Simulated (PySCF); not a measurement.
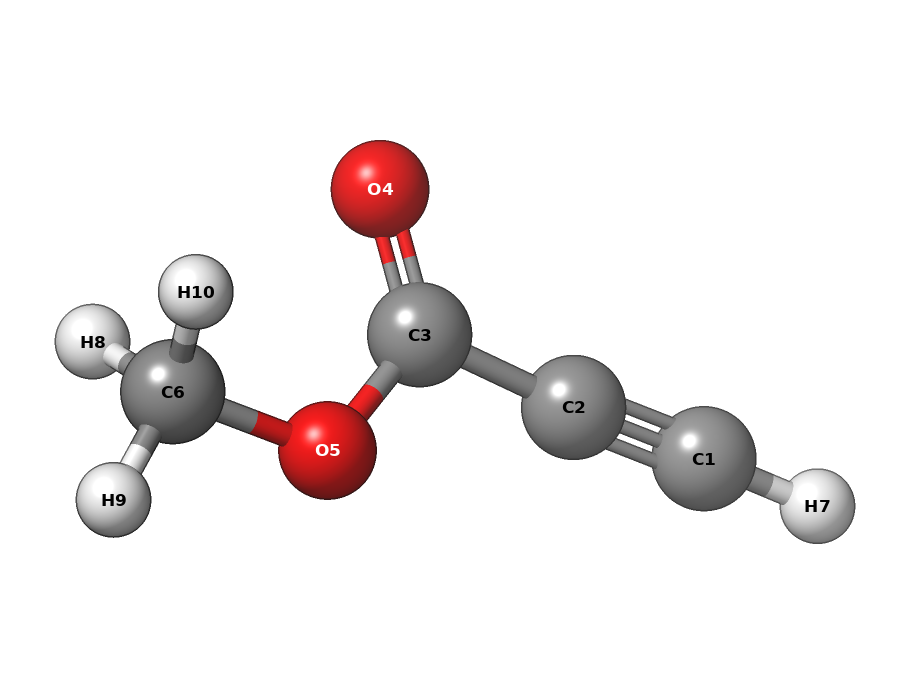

Computed geometry: GFN2-xTB optimisation. No frequency run is at hand to confirm it as a minimum. Level of theory: delta-SCF UKS SCAN, pcX-2 on the ionised atom, pcseg-1 elsewhere, spin-free X2C (PySCF 2.14.0).

Give the core-electron binding energies (to vacuum) of C1 1s, C2 1s, C3 1s, O4 1s, O5 1s, C6 1s.

| atom | level | binding energy (eV) |
| --- | --- | --- |
| C1 | 1s | 291.2 |
| C2 | 1s | 291.4 |
| C3 | 1s | 295.3 |
| O4 | 1s | 537.9 |
| O5 | 1s | 539.8 |
| C6 | 1s | 292.8 |

Time and hardware: the PySCF run behind this (10 atoms in its input) took 36 s of wall time on one thread (processor not recorded).
